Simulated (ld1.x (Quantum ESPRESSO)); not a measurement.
**Run report: Hg, pseudopotential generation**

Mercury (Hg, Z = 80), core [Xe], reference valence 4f14 5d10 6s2 6p0, valence charge 26. Level asked for: TM potential, PBE, scalar-relativistic, made with ld1.x (Quantum ESPRESSO) 7.5.

**What the run reported**

```
 quantity                      value
  outcome        ended with an error
 hardware  1 CPU thread, shared host
wall time                     0.59 s
```

**What went wrong**

The generator stopped with the message “run_pseudo: Errors in PS-KS equation”. In words: the pseudo-atom solver did not find the valence states with the expected number of nodes, which is the usual sign of a ghost state.

**Input file**
```
 &input
   title='Hg', zed=80., rel=1, dft='PBE', iswitch=3,
   config='[Xe] 4f14 5d10 6s2 6p0',
   nld=4, rlderiv=2.75, eminld=-9.0, emaxld=5.0, deld=0.04
 /
 &inputp
   pseudotype=2, tm=.true., lloc=0,
   nlcc=.true., rcore=0.70,
   file_pseudopw='Hg.UPF', file_wfcaegen='ae.wfc', file_wfcncgen='nc.wfc', file_beta='beta', file_chi='chi'
 /
4
6P  2  1   0.00   0.00  2.55  2.55  0.0
5D  3  2  10.00   0.00  2.30  2.30  0.0
4F  4  3  14.00   0.00  0.70  0.70  0.0
6S  1  0   2.00   0.00  1.75  1.75  0.0
 &test
   configts(1)='4f14 5d10 6s2 6p0'
 /
```

Run as:
```bash
ld1.x < Hg.in > Hg.out
```

**The program's output**
```
     Program LD1 v.7.5
     --------------------------- All-electron run ----------------------------

     Hg
     scalar relativistic calculation

     atomic number is 80.00
     dft =PBE   lsd =0 sic =0 latt =0  beta=0.20 tr2=1.0E-14
     Exchange-correlation= PBE
                           (   1   4   3   4   0   0   0)
     mesh =1279 r(mesh) =  98.78773 a.u. xmin = -7.00 dx = 0.01250
     1 Ry =  13.60569312 eV, c = 137.03599908

     n l     nl                  e(Ry)          e(Ha)          e(eV)
     1 0     1S 1( 2.00)     -6114.2189     -3057.1094    -83188.1858
     2 0     2S 1( 2.00)     -1083.6157      -541.8078    -14743.3425
     2 1     2P 1( 6.00)      -934.2430      -467.1215    -12711.0234
     3 0     3S 1( 2.00)      -257.1447      -128.5723     -3498.6314
     3 1     3P 1( 6.00)      -213.9981      -106.9990     -2911.5919
     4 0     4S 1( 2.00)       -56.5392       -28.2696      -769.2548
     4 1     4P 1( 6.00)       -42.3970       -21.1985      -576.8407
     3 2     3D 1(10.00)      -168.6586       -84.3293     -2294.7168
     5 0     5S 1( 2.00)        -8.6862        -4.3431      -118.1816
     5 1     5P 1( 6.00)        -4.8888        -2.4444       -66.5152
     4 2     4D 1(10.00)       -25.6322       -12.8161      -348.7442
     4 3     4F 1(14.00)        -7.0476        -3.5238       -95.8877
     5 2     5D 1(10.00)        -0.7247        -0.3624        -9.8601
     6 0     6S 1( 2.00)        -0.5010        -0.2505        -6.8165
     6 1     6P 1( 0.00)        -0.0769        -0.0384        -1.0459

     final scf error:  8.0E-15 reached in  36 iterations

     Etot =  -39245.432733 Ry,  -19622.716367 Ha, -533961.314250 eV

     Ekin =   44069.436886 Ry,   22034.718443 Ha,  599595.234369 eV
     Encl =  -97785.010459 Ry,  -48892.505229 Ha,-1330432.844334 eV
     Eh   =   15210.777881 Ry,    7605.388940 Ha,  206953.176010 eV
     Exc  =    -740.637041 Ry,    -370.318520 Ha,  -10076.880295 eV

     normalization and overlap integrals

     s(1S/1S) =  1.000000  <r> =   0.0166  <r2> =    0.0004  r(max) =   0.0102
     s(2S/2S) =  1.000000  <r> =   0.0699  <r2> =    0.0058  r(max) =   0.0589
     s(2P/2P) =  1.000000  <r> =   0.0633  <r2> =    0.0049  r(max) =   0.0488
     s(3S/3S) =  1.000000  <r> =   0.1806  <r2> =    0.0373  r(max) =   0.1662
     s(3P/3P) =  1.000000  <r> =   0.1821  <r2> =    0.0385  r(max) =   0.1662
     s(4S/4S) =  1.000000  <r> =   0.3992  <r2> =    0.1798  r(max) =   0.3746
     s(4P/4P) =  1.000000  <r> =   0.4254  <r2> =    0.2057  r(max) =   0.3938
     s(3D/3D) =  1.000000  <r> =   0.1650  <r2> =    0.0319  r(max) =   0.1361
     s(5S/5S) =  1.000000  <r> =   0.9014  <r2> =    0.9114  r(max) =   0.8232
     s(5P/5P) =  1.000000  <r> =   1.0396  <r2> =    1.2223  r(max) =   0.9328
     s(4D/4D) =  1.000000  <r> =   0.4489  <r2> =    0.2327  r(max) =   0.4037
     s(4F/4F) =  1.000000  <r> =   0.4825  <r2> =    0.2810  r(max) =   0.3653
     s(5D/5D) =  1.000000  <r> =   1.4992  <r2> =    2.6878  r(max) =   1.1682
     s(6S/6S) =  1.000000  <r> =   2.6974  <r2> =    8.3850  r(max) =   2.2100
     s(6P/6P) =  1.000000  <r> =   4.5917  <r2> =   25.5296  r(max) =   3.3383

     ------------------------ End of All-electron run ------------------------

     --------------------- Generating NC pseudopotential ---------------------

      Generating local pot.: lloc=0, matching radius rcloc =   1.7500

      Computing core charge for nlcc:

       r > 0.71 : true rho core
       r < 0.71 : rho core = a sin(br)/r    a=  33.39  b=   3.36

      Integrated core pseudo-charge :  14.88

      Wfc   6P  rcut= 2.568  Using Troullier-Martins method

      Wfc   5D  rcut= 2.323  Using Troullier-Martins method

      Wfc   4F  rcut= 0.700  Using Troullier-Martins method

     ------------------- End of pseudopotential generation -------------------

     --------------------------- All-electron run ----------------------------

     Hg
     scalar relativistic calculation

     atomic number is 80.00
     dft =PBE   lsd =0 sic =0 latt =0  beta=0.20 tr2=1.0E-14
     Exchange-correlation= PBE
                           (   1   4   3   4   0   0   0)
     mesh =1279 r(mesh) =  98.78773 a.u. xmin = -7.00 dx = 0.01250
     1 Ry =  13.60569312 eV, c = 137.03599908

     n l     nl                  e(Ry)          e(Ha)          e(eV)
     1 0     1S 1( 2.00)     -6114.2189     -3057.1094    -83188.1858
     2 0     2S 1( 2.00)     -1083.6157      -541.8078    -14743.3425
     2 1     2P 1( 6.00)      -934.2430      -467.1215    -12711.0234
     3 0     3S 1( 2.00)      -257.1447      -128.5723     -3498.6314
     3 1     3P 1( 6.00)      -213.9981      -106.9990     -2911.5919
     4 0     4S 1( 2.00)       -56.5392       -28.2696      -769.2548
     4 1     4P 1( 6.00)       -42.3970       -21.1985      -576.8407
     3 2     3D 1(10.00)      -168.6586       -84.3293     -2294.7168
     5 0     5S 1( 2.00)        -8.6862        -4.3431      -118.1816
     5 1     5P 1( 6.00)        -4.8888        -2.4444       -66.5152
     4 2     4D 1(10.00)       -25.6322       -12.8161      -348.7442
     4 3     4F 1(14.00)        -7.0476        -3.5238       -95.8877
     5 2     5D 1(10.00)        -0.7247        -0.3624        -9.8601
     6 0     6S 1( 2.00)        -0.5010        -0.2505        -6.8165
     6 1     6P 1( 0.00)        -0.0769        -0.0384        -1.0459

     final scf error:  8.0E-15 reached in  36 iterations

     Etot =  -39245.432733 Ry,  -19622.716367 Ha, -533961.314250 eV

     Ekin =   44069.436886 Ry,   22034.718443 Ha,  599595.234369 eV
     Encl =  -97785.010459 Ry,  -48892.505229 Ha,-1330432.844334 eV
     Eh   =   15210.777881 Ry,    7605.388940 Ha,  206953.176010 eV
     Exc  =    -740.637041 Ry,    -370.318520 Ha,  -10076.880295 eV

     normalization and overlap integrals

     s(1S/1S) =  1.000000  <r> =   0.0166  <r2> =    0.0004  r(max) =   0.0102
     s(2S/2S) =  1.000000  <r> =   0.0699  <r2> =    0.0058  r(max) =   0.0589
     s(2P/2P) =  1.000000  <r> =   0.0633  <r2> =    0.0049  r(max) =   0.0488
     s(3S/3S) =  1.000000  <r> =   0.1806  <r2> =    0.0373  r(max) =   0.1662
     s(3P/3P) =  1.000000  <r> =   0.1821  <r2> =    0.0385  r(max) =   0.1662
     s(4S/4S) =  1.000000  <r> =   0.3992  <r2> =    0.1798  r(max) =   0.3746
     s(4P/4P) =  1.000000  <r> =   0.4254  <r2> =    0.2057  r(max) =   0.3938
     s(3D/3D) =  1.000000  <r> =   0.1650  <r2> =    0.0319  r(max) =   0.1361
     s(5S/5S) =  1.000000  <r> =   0.9014  <r2> =    0.9114  r(max) =   0.8232
     s(5P/5P) =  1.000000  <r> =   1.0396  <r2> =    1.2223  r(max) =   0.9328
     s(4D/4D) =  1.000000  <r> =   0.4489  <r2> =    0.2327  r(max) =   0.4037
     s(4F/4F) =  1.000000  <r> =   0.4825  <r2> =    0.2810  r(max) =   0.3653
     s(5D/5D) =  1.000000  <r> =   1.4992  <r2> =    2.6878  r(max) =   1.1682
     s(6S/6S) =  1.000000  <r> =   2.6974  <r2> =    8.3850  r(max) =   2.2100
     s(6P/6P) =  1.000000  <r> =   4.5917  <r2> =   25.5296  r(max) =   3.3383

     ------------------------ End of All-electron run ------------------------

     Computing logarithmic derivative in   2.75039

       Warning: n=4, l=3 expected 0 nodes, found 1
       Setting wfc to zero for this iteration
       (This warning will only be printed once per wavefunction)

 %%%%%%%%%%%%%%%%%%%%%%%%%%%%%%%%%%%%%%%%%%%%%%%%%%%%%%%%%%%%%%%%%%%%%%%%%%%%%%
     Error in routine run_pseudo (1):
     Errors in PS-KS equation
 %%%%%%%%%%%%%%%%%%%%%%%%%%%%%%%%%%%%%%%%%%%%%%%%%%%%%%%%%%%%%%%%%%%%%%%%%%%%%%

     stopping ...
```

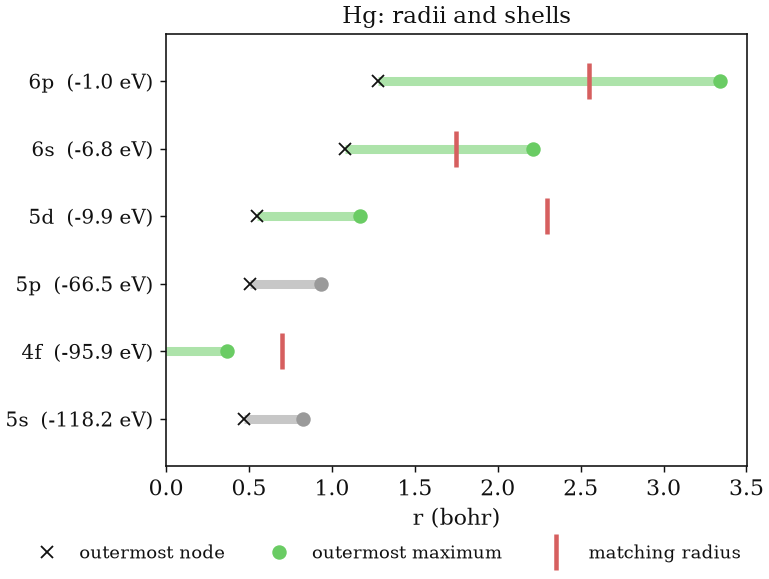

Outer shells of the all-electron reference atom: each bar runs from the outermost node (or the nucleus) to the outermost maximum of u(r); the tick is the radius chosen for the pseudo-wave. Shells without a tick have no pseudo-wave of their own. Levels, nodes and maxima are from ld1.x, scalar-relativistic.

- Radii against the shells: 4f: 0.70 bohr, outside the maximum; 5d: 2.30 bohr, outside the maximum; 6s: 1.75 bohr, between node and maximum; 6p: 2.55 bohr, between node and maximum.
